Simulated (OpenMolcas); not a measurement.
**C3H4F2: a line through the functionals**

The species is C3H4F2 (9 atoms), meant as a singlet with charge 0. SMILES: `C/C(F)=C\F`. The coordinates come from a PBE0-D4/def2-TZVP relaxation.

The HOMO–LUMO gap y, in eV, basis 6-31G(d); a is the functional's share of exact exchange. Programs: OpenMolcas 26.06.

```
functional     program     a  y (eV)
      BLYP  OpenMolcas     0    5.43
    revPBE  OpenMolcas     0    5.47
     B3LYP  OpenMolcas   0.2       ?
      PBE0  OpenMolcas  0.25    7.85
     BHLYP  OpenMolcas   0.5   10.25
```

**Question.** Fit y = c + s·a to the known rows and predict B3LYP.

**Answer.** 
1. Means of the 4 rows: a = 0.1875, y = 7.250.
2. Σ(Δa)² = 0.17188, Σ(Δa·Δy) = 1.65, so the slope is 1.65/0.17188 = 9.5997.
3. Intercept: 7.250 − (9.5997) × 0.1875 = 5.450. The largest residual of the fit is 0.020.
4. B3LYP: 5.450 + (9.5997) × 0.2 = 7.37 eV.

The run gave 7.36 eV, so the prediction is off by +0.01 eV, within the largest residual. Exact exchange lowers occupied levels and raises empty ones.

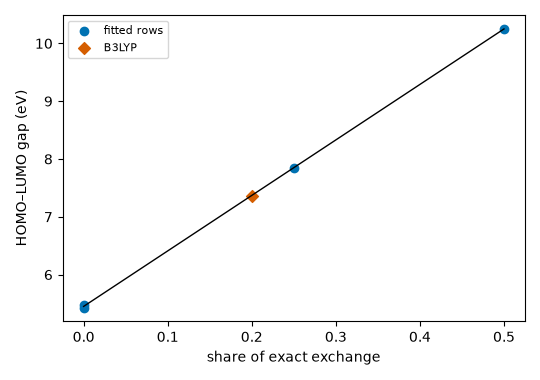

The fitted line, with the withheld row.

Cost: 5 timed runs behind this (inputs of 9 atoms) took 27 to 32 s of wall time each (median 31 s), on one thread of Arm Neoverse V2. Launch command of the longest: `pymolcas job.input > job.log`. The hosts were shared with other jobs.
